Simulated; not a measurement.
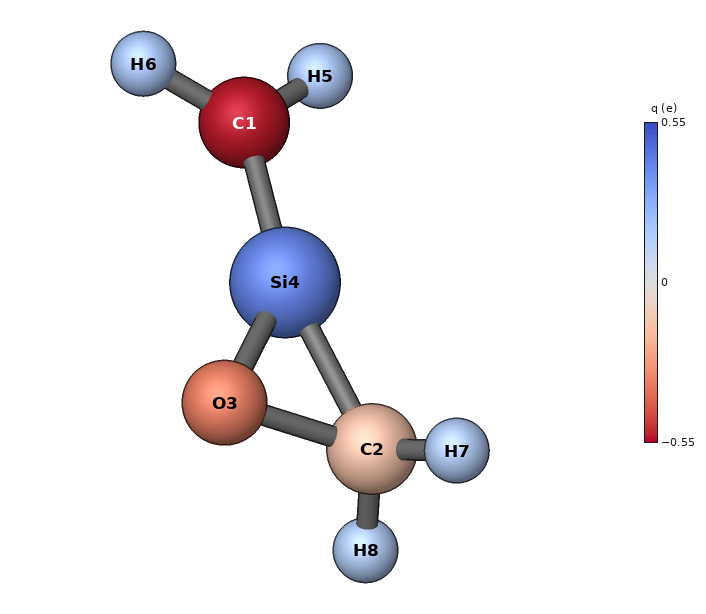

Atoms are coloured by their Mulliken charges. Computed geometry: PBE0-D4/def2-TZVP optimisation. No frequency run is at hand to confirm it as a minimum. Level of theory: RKS PBE0-D4/def2-TZVP.

Give the Mulliken charges atom by atom.

```json
{"atom": "C1", "value (e)": "−0.53"}
{"atom": "C2", "value (e)": "−0.14"}
{"atom": "O3", "value (e)": "−0.33"}
{"atom": "Si4", "value (e)": "0.39"}
{"atom": "H5", "value (e)": "0.16"}
{"atom": "H6", "value (e)": "0.16"}
{"atom": "H7", "value (e)": "0.14"}
{"atom": "H8", "value (e)": "0.14"}
```

Mulliken values depend strongly on the basis set and can even reverse the polarity of a bond.

Run time: the PBE0-D4/def2-TZVP run behind this (8 atoms in its input) took 28 s of wall time on 2 threads of Intel Xeon Platinum 8259CL. The host was shared, and the program was a development build.
